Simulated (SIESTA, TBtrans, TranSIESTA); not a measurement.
# Green-function transport: 5 layers of Ta in Cu(111), on the host's in-plane sites (partly relaxed at zero bias, lead layers held), part 4 of 4

A study of how the conductance of 5 layers of Ta in Cu(111), on the host's in-plane sites (partly relaxed at zero bias, lead layers held) changes with the level of theory. The current runs along the third cell vector; the first and last atoms are layers of the leads.

SIESTA 5.4.2, TranSIESTA 5.4.2 and TBtrans 5.4.2; PBE, numerical atomic orbitals (DZP), PseudoDojo norm-conserving files converted to PSML; periodic bulk run (the session's first sound run).

So far, conductance (G₀): step 5 (transmission at zero bias) 0.365; step 7 (case periodic cell) 0.363; step 9 (case basis SZP, periodic cell) 0.361; step 11 (LDA PseudoDojo norm-conserving, case functional LDA, periodic …) 0.366. Also open channels of the lead: 0.802 in steps 5, 7 and 9.

In doubt: a PseudoDojo file used here is known to give poor structures and forces (step 13), which bears on pressures, cells, forces and phonons.

**13. Transmission at zero bias**

This step: PBE, numerical atomic orbitals (DZP), PseudoDojo norm-conserving files converted to PSML; Hamiltonian of the periodic cell between leads' self-energies (TBtrans 5.4.2).

The input, TBT.fdf:

```
TS.Voltage 0 eV
TBT.HS DEV.TSHS
%block TBT.k
  40 0 0 0.0
  0 40 0 0.0
  0 0 1 0.0
%endblock TBT.k
%block TBT.Contour.line
  from -0.62 eV to 0.62 eV
  delta 0.04 eV
  method mid-rule
%endblock TBT.Contour.line
TBT.T.Bulk true
TBT.DOS.Gf true
TBT.T.Eig 0
TBT.Elecs.Eta 0.0001 eV
%include DEV.fdf
```

Run with:

```bash
> OMP_NUM_THREADS=1 mpirun -n 4 tbtrans TBT.fdf > dense.tbt0.out
```

Log:

```text
[set-up: chosen lines alone; mixer, timer, moment and ruler lines and repeats of a warning are left out throughout]
                           *  WELCOME TO TBtrans  *
reinit: Reading from file TBT.fdf
reinit: System Label: DEV
tbt: Number of transport k-points = 802
tbt: Electronic temperature (reference)             =  300.0000 K
tbt: No applied bias
tbt:           >> Electrodes <<
tbt: >> Left
tbt:   Chemical shift                               =    0.000000 eV
tbt:   Electronic temperature                       =  300.000000 K
[...]
tbt:   Electronic temperature                       =  300.000000 K
tbt:   Electrode self-energy imaginary Eta          =  0.1000E-03 eV
ts:              >> TBtrans contour <<
 Left principal cell is perfect!
 Right principal cell is perfect!
Region (12): [A]-device
  [ 4 -- 15 ]
  [ 1 -- 3 ]
  [ 4 -- 6 ]
  [ 16 -- 18 ]
  [ 13 -- 15 ]
Region (6): [TRI] device region
tbt: [memory] sum of electrode and sparse: 6.793 MB
tbt: Estimated file size of DEV.TBT.nc: 32.751 MB
[...]
Currents (ensure entire Fermi function window):
Left -> Right, V [V] / I [A]:  0.00000     V /  0.00000     A
Left -> Right, V [V] / P [W]:  0.00000     V /  0.00000     W
```

The job ended after 2.8 min (4 MPI ranks of Arm Neoverse V1, shared host; peak memory 0.28 GiB).

One spin. Table of transmission by energy, zero at the Fermi level:

| energy (eV) | transmission |
| --- | --- |
| -0.600 | 0.299 |
| -0.520 | 0.298 |
| -0.440 | 0.313 |
| -0.400 | 0.324 |
| -0.320 | 0.339 |
| -0.240 | 0.363 |
| -0.160 | 0.371 |
| -0.120 | 0.351 |
| -0.040 | 0.349 |
| 0.000 | 0.355 |
| 0.040 | 0.369 |
| 0.120 | 0.380 |
| 0.160 | 0.386 |
| 0.240 | 0.407 |
| 0.320 | 0.430 |
| 0.400 | 0.443 |
| 0.440 | 0.443 |
| 0.520 | 0.449 |
| 0.560 | 0.460 |
| 0.600 | 0.455 |

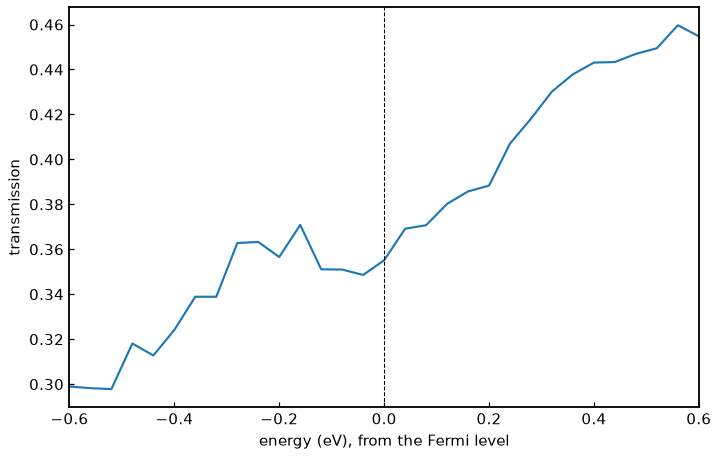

Transmission, plotted against energy.

The conductance is 0.358 G0, 1.8 % under that of the case PBE, DZP. Per area that is a resistance of 0.00207 Ω µm², or 1.13 fΩ m² once the contact resistance of the lead's 0.7864 channels (thermal mean) is taken off.

**14. Levels compared**

This step: transmission of one junction over levels of basis, functional and code, with cost (SIESTA post-processed).

The levels are set side by side. They share one geometry, unless a row names other leads, so they differ by the settings that each row names.

Times from shared hosts. Ladder, by row:

| level | program | T at E_F, sum over listed spins | conductance (G0) | r.m.s. of T(E) from the first row | core-minutes, all zero-bias steps |
| --- | --- | --- | --- | --- | --- |
| PBE, DZP | TBtrans | 0.3688 | 0.3647 | 0 | 62.14 |
| periodic cell | TBtrans | 0.3541 | 0.3626 | 0.009924 | 25.43 |
| basis SZP, periodic cell | TBtrans | 0.3672 | 0.3607 | 0.01684 | 10.92 |
| functional LDA, periodic cell | TBtrans | 0.3604 | 0.3655 | 0.01063 | 25.53 |
| periodic cell, transverse k mesh 40×40 | TBtrans | 0.3551 | 0.3582 | 0.03868 | 32.53 |

1e-10 stands for smaller values and for energies where a level's lead has no channel. Transmission against energy, zero at the Fermi level:

| energy (eV) | PBE, DZP | periodic cell | basis SZP, periodic cell | functional LDA, periodic cell | periodic cell, transverse k mesh … |
| --- | --- | --- | --- | --- | --- |
| -0.600 | 0.278 | 0.281 | 0.298 | 0.289 | 0.299 |
| -0.440 | 0.358 | 0.350 | 0.325 | 0.342 | 0.313 |
| -0.280 | 0.413 | 0.414 | 0.415 | 0.418 | 0.363 |
| -0.240 | 0.428 | 0.426 | 0.428 | 0.442 | 0.363 |
| -0.160 | 0.396 | 0.411 | 0.394 | 0.410 | 0.371 |
| -0.120 | 0.420 | 0.427 | 0.413 | 0.429 | 0.351 |
| 0.000 | 0.369 | 0.354 | 0.367 | 0.360 | 0.355 |
| 0.160 | 0.372 | 0.386 | 0.386 | 0.387 | 0.386 |
| 0.280 | 0.370 | 0.369 | 0.364 | 0.378 | 0.418 |
| 0.440 | 0.417 | 0.409 | 0.386 | 0.409 | 0.443 |
| 0.600 | 0.425 | 0.432 | 0.418 | 0.434 | 0.455 |

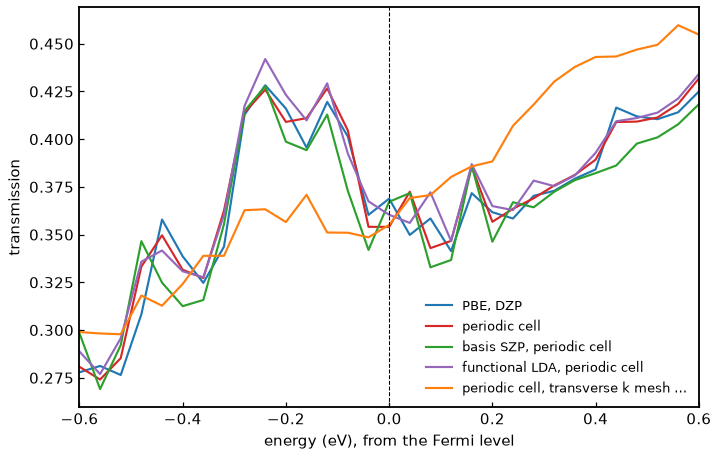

Transmission against energy.

**15. What came out**

```
conductance, PBE, DZP                               : 0.365 G₀
conductance, periodic cell                          : 0.363 G₀
conductance, basis SZP, periodic cell               : 0.361 G₀
conductance, functional LDA, periodic cell          : 0.366 G₀
conductance, periodic cell, transverse k mesh 40×40 : 0.358 G₀
```

What this shows: The conductance is 0.365 G0 by PBE, DZP and spans 0.358 (periodic cell, transverse k mesh 40×40) to 0.366 G0 (functional LDA, periodic cell) over the 5 levels of the ladder counted here; side tests aren't counted. So the choice hardly matters here. In the case PBE, DZP the junction passes 45 % of what the lead's channels allow. Among rungs that give a conductance the cost spans 11 to 62 core-minutes on shared hosts, where costs within about 30 % count as alike and the number of cycles enters too; among the ladder's rungs the cheapest within 10 % of the conductance by PBE, DZP is basis SZP, periodic cell, a match at the Fermi level that need not hold over the whole curve. The relaxation did not reach its force limit, so the geometry of all these runs is only partly relaxed. In the case periodic cell T(E) doesn't run one way near the Fermi level; it lies from 0.34 to 0.40 within 0.08 eV. T(E) is not on one transverse mesh throughout (20×20 and 40×40), so differences between cases hold the meshes' errors too. TranSIESTA warns that the electrodes have fewer than the 20 k-points along the current that it recommends. The first level has open boundaries; rungs on a periodic cell are best compared with each other, since against an open run the change of boundary enters too. The film keeps the host's in-plane lattice and layer stacking, a strained phase that need not be stable. fcc stacking is not the stable structure of Ta, so the film is a hypothetical or metastable phase. Spin-orbit coupling is left out. Of the session's 17 records, 4 are not shown: repeated electrode runs and relaxations, cycles of the same form as earlier ones, some side tests of settings, or summaries that rest on unsound runs.

[Logs are printed without paths, hosts, clocks, repeated set-up lines and the standing remarks that a program may print on its own settings, such as how far it seeks lower states.]

[Hosts, paths, dates, database ids (printed as entryN), source tags and the programs' standing remarks are cut or masked in the printed files.]

[The hand estimate by Mott's formula is printed only where it lies within 25 % of the full integral.]
